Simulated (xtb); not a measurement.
**Geometry relaxation, with input and output: CH3F3NSi (charge −1) (part 1 of 4)**

The run: geometry relaxation of CH3F3NSi, charge −1. Method and program: GFN2-xTB, ALPB solvent acetonitrile (xtb 6.7.1 later snapshot).

The geometry was optimised with GFN2-xTB/ALPB(acetonitrile).

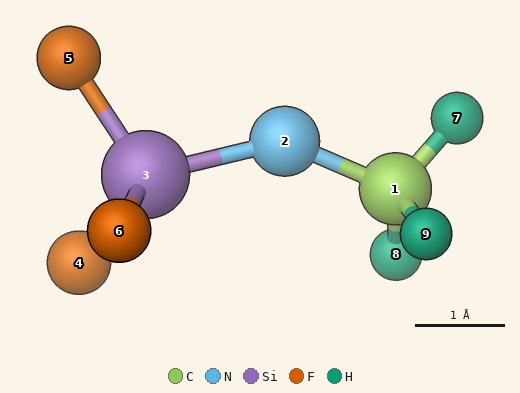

**Figure 1.** The starting structure (ball-and-stick view, seen at a tilt; atoms are numbered from 1 in the order of the input). Bond lengths as drawn: C–H 1.10 Å, C–N 1.38 Å, F–Si 1.59 to 1.60 Å and N–Si 1.66 Å.

### Input (mol.xyz)
```
9
start
C      0.15442000    -1.27033600     0.83114300
N      0.51756600    -0.21111200     0.02188700
Si    -0.06663300     1.13465400    -0.76094400
F     -1.21658900     0.91926400    -1.84622600
F      1.11579400     1.81969800    -1.56769300
F     -0.66335400     2.30538000     0.14423100
H      1.03674200    -1.88921600     1.02512400
H     -0.62443300    -1.88874400     0.36232200
H     -0.25350200    -0.91959800     1.79014500
```

Command:
```bash
xtb mol.xyz --gfn2 --alpb acetonitrile -c -1 --ohess tight | tee mol.out
```

### The program's output
```
* xtb version 6.7.1
   ID    Z sym.   atoms
    1    6 C      1
    2    7 N      2
    3   14 Si     3
    4    9 F      4-6
    5    1 H      7-9

           -------------------------------------------------
          |                Calculation Setup                |
           -------------------------------------------------

          program call               : xtb mol.xyz --gfn2 --alpb acetonitrile -c -1 --ohess tight
          coordinate file            : mol.xyz
          omp threads                :                     1

           -------------------------------------------------
          |                 G F N 2 - x T B                 |
           -------------------------------------------------

      * Hamiltonian:
        H0-scaling (s, p, d)           1.850000    2.230000    2.230000
        zeta-weighting                 0.500000
      * Dispersion:
        s8                             2.700000
        a1                             0.520000
        a2                             5.000000
        s9                             5.000000
      * Repulsion:
        kExp                           1.500000    1.000000
        rExp                           1.000000
      * Coulomb:
        alpha                          2.000000
        third order                    shell-resolved
        anisotropic                    true
        a3                             3.000000
        a5                             4.000000
        cn-shift                       1.200000
        cn-exp                         4.000000
        max-rad                        5.000000

      * Solvation model:               ALPB
        Solvent                        acetonitrile
        Parameter file                 internal GFN2-xTB/ALPB
        Dielectric constant                3.7500E+01
        Reference state                gsolv [1 M gas/solution]
        Free energy shift                  5.1987E-03 Eh       3.2622E+00 kcal/mol
        Temperature                        2.9815E+02 K
        Density                            7.8600E-01 kg/L
        Solvent mass                       4.1050E+01 g/mol
        Interaction kernel             P16
        Born radius scaling (c1)           1.7214E+00
        Born radii integrator          GBOBC
        Born offset                        0.0000E+00 a0       0.0000E+00 AA
        H-bond correction              true
        Ion screening                  false
        Surface tension                    1.0000E-05 Eh       1.5569E+01 dyn/cm
        Grid points                               230 per atom

          ...................................................
          :                      SETUP                      :
          :.................................................:
          :  # basis functions                  33          :
          :  # atomic orbitals                  32          :
          :  # shells                           16          :
          :  # electrons                        38          :
          :  max. iterations                   250          :
          :  Hamiltonian                  GFN2-xTB          :
          :  restarted?                      false          :
          :  GBSA solvation                   true          :
          :  PC potential                    false          :
          :  electronic temp.          300.0000000     K    :
          :  accuracy                    1.0000000          :
          :  -> integral cutoff          0.2500000E+02      :
          :  -> integral neglect         0.1000000E-07      :
          :  -> SCF convergence          0.1000000E-05 Eh   :
          :  -> wf. convergence          0.1000000E-03 e    :
          :  Broyden damping             0.4000000          :
          :  net charge                         -1          :
          :  unpaired electrons                  0          :
          ...................................................

 iter      E             dE          RMSdq      gap      omega  full diag
   1    -23.0651746 -0.230652E+02  0.695E+00    7.82       0.0  T
   2    -23.1210778 -0.559032E-01  0.520E+00    6.13       1.0  T
   3    -23.1222447 -0.116691E-02  0.242E+00    6.72       1.0  T
   4    -23.1193950  0.284972E-02  0.150E+00    5.95       1.0  T
   5    -23.1285995 -0.920453E-02  0.390E-01    6.40       1.0  T
   6    -23.1286444 -0.449615E-04  0.142E-01    6.43       1.0  T
   7    -23.1286429  0.155152E-05  0.516E-02    6.45       1.0  T
   8    -23.1286456 -0.266458E-05  0.141E-02    6.44       2.4  T
   9    -23.1286457 -0.156454E-06  0.375E-03    6.44       8.9  T
  10    -23.1286457 -0.115075E-07  0.108E-03    6.44      31.0  T
  11    -23.1286457 -0.973383E-09  0.763E-04    6.44      43.7  T
  12    -23.1286457 -0.353581E-08  0.592E-05    6.44     562.9  T

   *** convergence criteria satisfied after 12 iterations ***

         #    Occupation            Energy/Eh            Energy/eV
      -------------------------------------------------------------
         1        2.0000           -0.8433922             -22.9499
       ...           ...                  ...                  ...
        13        2.0000           -0.4627959             -12.5933
        14        2.0000           -0.4626709             -12.5899
        15        2.0000           -0.4532706             -12.3341
        16        2.0000           -0.4525102             -12.3134
        17        2.0000           -0.4107325             -11.1766
        18        2.0000           -0.2840295              -7.7288
        19        2.0000           -0.2747812              -7.4772 (HOMO)
        20                         -0.0380865              -1.0364 (LUMO)
        21                         -0.0222062              -0.6043
        22                         -0.0101348              -0.2758
        23                          0.1378323               3.7506
        24                          0.1416487               3.8545
       ...                                ...                  ...
        32                          1.0589586              28.8157
      -------------------------------------------------------------
                  HL-Gap            0.2366947 Eh            6.4408 eV
             Fermi-level           -0.1564338 Eh           -4.2568 eV

 SCC (total)                   0 d,  0 h,  0 min,  0.004 sec
 SCC setup                      ...        0 min,  0.000 sec (  3.682%)
 Dispersion                     ...        0 min,  0.000 sec (  0.595%)
 classical contributions        ...        0 min,  0.000 sec (  0.131%)
 integral evaluation            ...        0 min,  0.001 sec ( 14.010%)
 iterations                     ...        0 min,  0.002 sec ( 56.211%)
 molecular gradient             ...        0 min,  0.001 sec ( 24.068%)
 printout                       ...        0 min,  0.000 sec (  1.057%)

         :::::::::::::::::::::::::::::::::::::::::::::::::::::
         ::                     SUMMARY                     ::
         :::::::::::::::::::::::::::::::::::::::::::::::::::::
         :: total energy             -22.996701174583 Eh    ::
         :: w/o Gsasa/hb/shift       -22.996240528847 Eh    ::
         :: gradient norm              0.133329577205 Eh/a0 ::
         :: HOMO-LUMO gap              6.440789561845 eV    ::
         ::.................................................::
         :: SCC energy               -23.128642275693 Eh    ::
         :: -> isotropic ES            0.196308730890 Eh    ::
         :: -> anisotropic ES          0.004243641598 Eh    ::
         :: -> anisotropic XC         -0.003818293703 Eh    ::
         :: -> dispersion             -0.005651417226 Eh    ::
         :: -> Gsolv                  -0.083547032756 Eh    ::
         ::    -> Gelec               -0.083086387020 Eh    ::
         ::    -> Gsasa               -0.005623853448 Eh    ::
         ::    -> Ghb                 -0.000035447040 Eh    ::
         ::    -> Gshift               0.005198654751 Eh    ::
         :: repulsion energy           0.131941101110 Eh    ::
         :: add. restraining           0.000000000000 Eh    ::
         :: total charge              -1.000000000000 e     ::
         :::::::::::::::::::::::::::::::::::::::::::::::::::::

      -----------------------------------------------------------
     |                   =====================                   |
     |                        A N C O P T                        |
     |                   =====================                   |
     |               Approximate Normal Coordinate               |
     |                Rational Function Optimizer                |
      -----------------------------------------------------------

          ...................................................
          :                      SETUP                      :
          :.................................................:
          :   optimization level             tight          :
          :   max. optcycles                   200          :
          :   ANC micro-cycles                  20          :
          :   degrees of freedom                21          :
          :.................................................:
          :   RF solver                   davidson          :
          :   write xtbopt.log                true          :
          :   linear?                        false          :
          :   energy convergence         0.1000000E-05 Eh   :
          :   grad. convergence          0.8000000E-03 Eh/α :
          :   maximum RF displ.          1.0000000          :
          :   Hlow (freq-cutoff)         0.1000000E-01      :
          :   Hmax (freq-cutoff)         5.0000000          :
          :   S6 in model hess.         20.0000000          :
          ...................................................

generating ANC from exact Hessian ...
Using Lindh-Hessian (1995)
 Shifting diagonal of input Hessian by    3.9299458633671840E-003
 Lowest  eigenvalues of input Hessian
    0.000000    0.000000    0.000000    0.000000    0.000000    0.000000
    0.010000    0.026561    0.036254    0.079063    0.092351    0.092653
    0.122548    0.122943    0.193846    0.196691    0.217122    0.313141
 Highest eigenvalues
    1.140628    1.152183    1.445024    1.982608    2.022239    2.178443

........................................................................
.............................. CYCLE    1 ..............................
........................................................................

 iter      E             dE          RMSdq      gap      omega  full diag
   1    -23.1286457 -0.231286E+02  0.732E-05    6.44       0.0  T
   2    -23.1286457 -0.108642E-10  0.259E-05    6.44    1289.1  T
   3    -23.1286457 -0.849454E-11  0.253E-05    6.44    1316.4  T
     SCC iter.                  ...        0 min,  0.001 sec
     gradient                   ...        0 min,  0.001 sec
 * total energy  :   -22.9967012 Eh     change       -0.1592326E-10 Eh
   gradient norm :     0.1333284 Eh/α   predicted     0.0000000E+00 (-100.00%)
   displ. norm   :     0.1261772 α      lambda       -0.1104242E-01
   maximum displ.:     0.0689439 α      in ANC's #12, #4, #21, ...

........................................................................
.............................. CYCLE    2 ..............................
........................................................................

 iter      E             dE          RMSdq      gap      omega  full diag
   1    -23.1345193 -0.231345E+02  0.467E-01    6.42       0.0  T
   2    -23.1348035 -0.284155E-03  0.387E-01    6.58       1.0  T
   3    -23.1348584 -0.549307E-04  0.254E-01    6.54       1.0  T
   4    -23.1348111  0.472866E-04  0.103E-01    6.60       1.0  T
   5    -23.1348655 -0.543737E-04  0.211E-02    6.56       1.6  T
   6    -23.1348656 -0.561119E-07  0.735E-03    6.56       4.5  T
   7    -23.1348656  0.245613E-08  0.344E-03    6.56       9.7  T
   8    -23.1348656 -0.135107E-07  0.758E-04    6.56      44.0  T
   9    -23.1348656 -0.217536E-09  0.807E-05    6.56     413.1  T
     SCC iter.                  ...        0 min,  0.002 sec
     gradient                   ...        0 min,  0.001 sec
 * total energy  :   -23.0046637 Eh     change       -0.7962572E-02 Eh
   gradient norm :     0.0619740 Eh/α   predicted    -0.5609112E-02 ( -29.56%)
   displ. norm   :     0.1768573 α      lambda       -0.6731423E-02
   maximum displ.:     0.1079411 α      in ANC's #12, #2, #4, ...

........................................................................
.............................. CYCLE    3 ..............................
........................................................................

 iter      E             dE          RMSdq      gap      omega  full diag
   1    -23.1354472 -0.231354E+02  0.696E-01    6.29       0.0  T
   2    -23.1359158 -0.468568E-03  0.527E-01    6.50       1.0  T
   3    -23.1360228 -0.106948E-03  0.327E-01    6.43       1.0  T
   4    -23.1359854  0.373243E-04  0.108E-01    6.51       1.0  T
   5    -23.1360614 -0.760049E-04  0.258E-02    6.47       1.3  T
   6    -23.1360617 -0.213435E-06  0.721E-03    6.47       4.6  T
   7    -23.1360617  0.636989E-08  0.387E-03    6.47       8.6  T
   8    -23.1360617 -0.217266E-07  0.119E-03    6.47      27.9  T
   9    -23.1360617 -0.742503E-09  0.138E-04    6.47     241.7  T
  10    -23.1360617 -0.911626E-11  0.653E-05    6.47     510.7  T
     SCC iter.                  ...        0 min,  0.002 sec
     gradient                   ...        0 min,  0.001 sec
 * total energy  :   -23.0089276 Eh     change       -0.4263872E-02 Eh
   gradient norm :     0.0244894 Eh/α   predicted    -0.3470983E-02 ( -18.60%)
   displ. norm   :     0.1501871 α      lambda       -0.2082619E-02
   maximum displ.:     0.0772267 α      in ANC's #12, #2, #4, ...

........................................................................
.............................. CYCLE    4 ..............................
........................................................................

 iter      E             dE          RMSdq      gap      omega  full diag
   1    -23.1313625 -0.231314E+02  0.494E-01    6.17       0.0  T
   2    -23.1314585 -0.959497E-04  0.321E-01    6.28       1.0  T
   3    -23.1314286  0.299016E-04  0.187E-01    6.22       1.0  T
   4    -23.1314903 -0.617168E-04  0.393E-02    6.28       1.0  T
   5    -23.1315005 -0.102033E-04  0.178E-02    6.26       1.9  T
   6    -23.1315008 -0.367020E-06  0.382E-03    6.27       8.7  T
   7    -23.1315009 -0.151502E-07  0.134E-03    6.27      24.9  T
   8    -23.1315009 -0.367840E-08  0.341E-04    6.27      97.7  T
   9    -23.1315009 -0.482210E-10  0.588E-05    6.27     567.3  T
     SCC iter.                  ...        0 min,  0.002 sec
     gradient                   ...        0 min,  0.001 sec
 * total energy  :   -23.0102683 Eh     change       -0.1340716E-02 Eh
   gradient norm :     0.0164682 Eh/α   predicted    -0.1064796E-02 ( -20.58%)
   displ. norm   :     0.0830964 α      lambda       -0.4753142E-03
   maximum displ.:     0.0611134 α      in ANC's #2, #12, #11, ...

........................................................................
.............................. CYCLE    5 ..............................
........................................................................

 iter      E             dE          RMSdq      gap      omega  full diag
   1    -23.1300167 -0.231300E+02  0.242E-01    6.15       0.0  T
   2    -23.1300234 -0.665409E-05  0.161E-01    6.17       1.0  T
   3    -23.1300096  0.137986E-04  0.591E-02    6.15       1.0  T
   4    -23.1300256 -0.159931E-04  0.157E-02    6.18       2.1  T
   5    -23.1300260 -0.456283E-06  0.817E-03    6.17       4.1  T
   6    -23.1300261 -0.122987E-06  0.129E-03    6.17      25.9  T
   7    -23.1300261 -0.122652E-08  0.682E-04    6.17      48.9  T
   8    -23.1300261 -0.113647E-08  0.149E-04    6.17     223.7  T
     SCC iter.                  ...        0 min,  0.002 sec
     gradient                   ...        0 min,  0.001 sec
 * total energy  :   -23.0105626 Eh     change       -0.2943104E-03 Eh
   gradient norm :     0.0079469 Eh/α   predicted    -0.2392973E-03 ( -18.69%)
   displ. norm   :     0.0481277 α      lambda       -0.1164758E-03
   maximum displ.:     0.0432169 α      in ANC's #2, #12, #9, ...
```

Timing: the xtb run behind this (9 atoms in its input) took 0.22 s (wall time) on one thread of Arm Neoverse V2. The host was shared, so the time is rough.
